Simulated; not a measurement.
**C₂H₄F₂ (SMILES FCCF): density, localisation and related maps**

The calculation's input:

```
crystal:
  periodic: [false, false, false]
  atoms:
    - symbol: C
      position_ang: [-0.945270, 0.047323, 0.383391]
    - symbol: C
      position_ang: [-2.316962, 0.102419, -0.210295]
    - symbol: F
      position_ang: [-0.866566, -0.958398, 1.326691]
    - symbol: F
      position_ang: [-2.533020, -0.987398, -1.030726]
    - symbol: H
      position_ang: [-0.711406, 1.001236, 0.875708]
    - symbol: H
      position_ang: [-0.199005, -0.154277, -0.395638]
    - symbol: H
      position_ang: [-2.428497, 1.014821, -0.812045]
    - symbol: H
      position_ang: [-3.077150, 0.091648, 0.581184]
basis:
  gaussian:
    orbitals: def2-TZVPD
hamiltonian:
  xc: {name: PBE0}
output: {forces: true, orbitals: {seedname: orbitals}}
```

Launched as:

```sh
dft run input.yaml --threads 1 --pin off --max-ram 2610MiB --events-out events.jsonl --progress --plain --runs-dir runs
```

Geometry: PBE0-D3(BJ)/pcseg-1.

Method: isolated molecule in a Gaussian basis; Kohn-Sham density functional theory, functional PBE0.

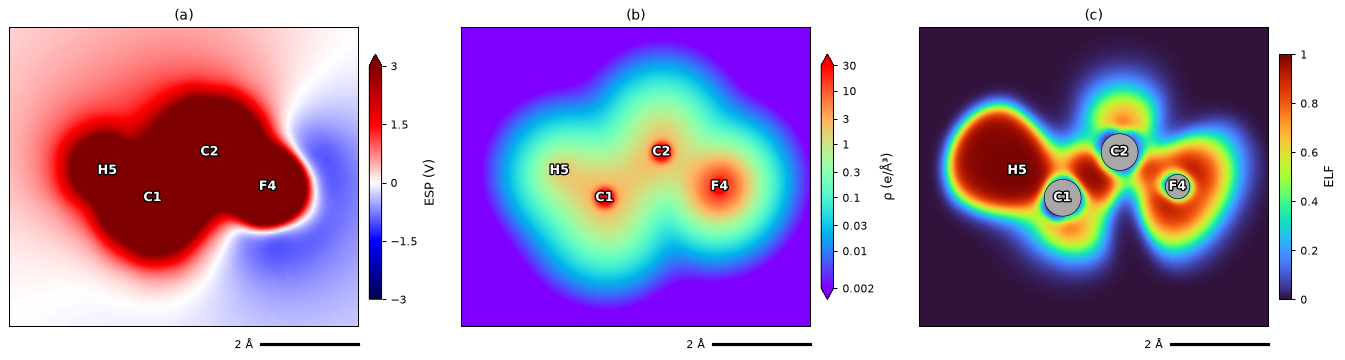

Figure 1. (a) molecular electrostatic potential; (b) total electron density; (c) electron localisation function on the plane of atoms C1, C2 and F4. Grey discs cover the atomic cores in the ELF map.

> What does the map show?

- Atoms in the plane: C, F and H.
- C–F (1.38 Å): ρ at the midpoint is about 2.1 e/Å³, with its minimum of 1.7 e/Å³ about 0.5 Å from C; the ELF peaks at about 0.85 between the atoms, as expected for a polar covalent bond.
- C–C (1.50 Å): ρ at the midpoint is about 1.9 e/Å³; the ELF peaks at about 0.95 between the atoms (a covalent bond).
- C–H (1.10 Å): ρ at the midpoint is about 2.1 e/Å³; the ELF climbs to about 1 towards the hydrogen, as it does in any bond to H: a covalent bond by its length.
- The ELF also peaks beside F4, away from the bonds: lone-pair regions.
- In this plane, outside the dense part of the molecule, the potential is most negative (−1.0 V) near F4.

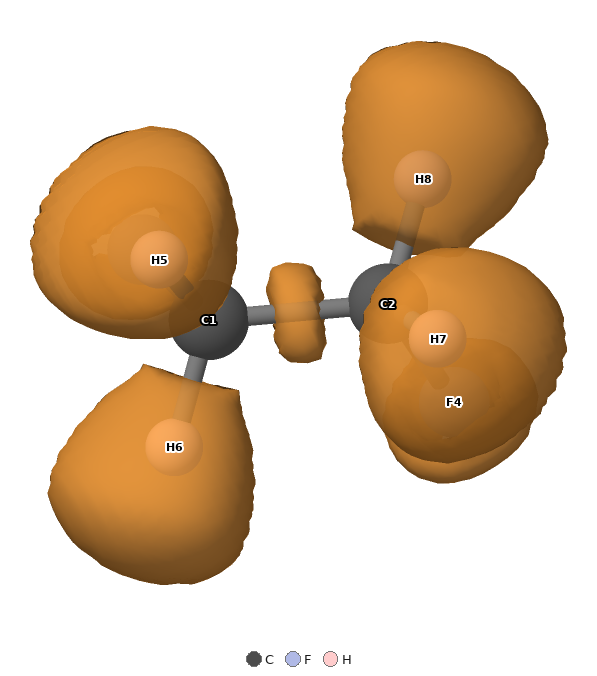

Figure 2. Isosurface of the electron localisation function at 0.85 (orange), seen from one side. Core shells and regions of very low density are left out.

> What do the ELF domains correspond to?

At this value the surface marks out one region between bonded C–C atoms (shared pairs), four regions around hydrogen nuclei and two regions wrapped around F (its lone pairs, merged into a ring or cap).

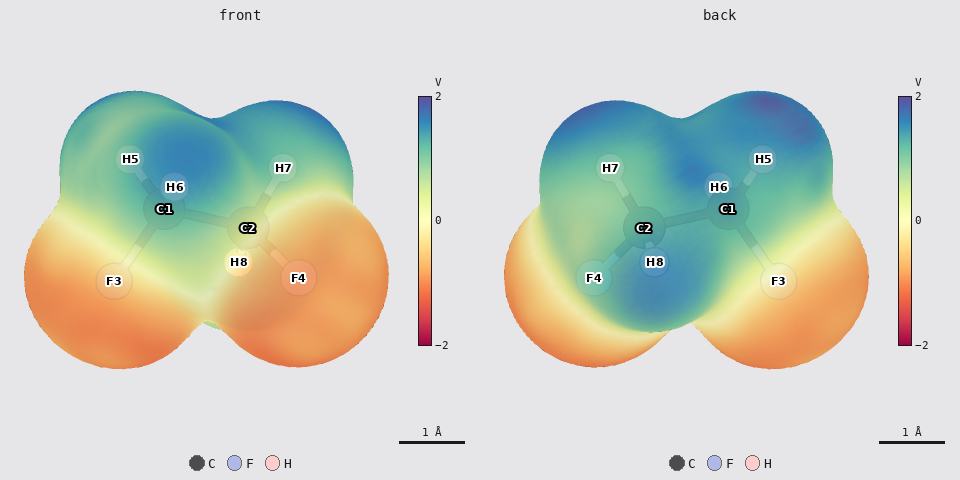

Figure 3. The molecular electrostatic potential painted on the density surface at 0.004 e/bohr³, seen from the front and from behind; the colour scale runs from red (negative) to blue (positive).

> Which sites attract a positive test charge, and which a negative one?

A positive charge is drawn to the negative regions and a negative charge to the positive ones. The most negative region (about −1.1 V) lies over F3 and F4, the most positive (about +1.8 V) over H5 and H7.

Cost: the run behind this (8 atoms in its input) took 14 s of wall time on one thread of AMD EPYC (Zen 3). The host was shared, so the time is rough. The program was a development build.
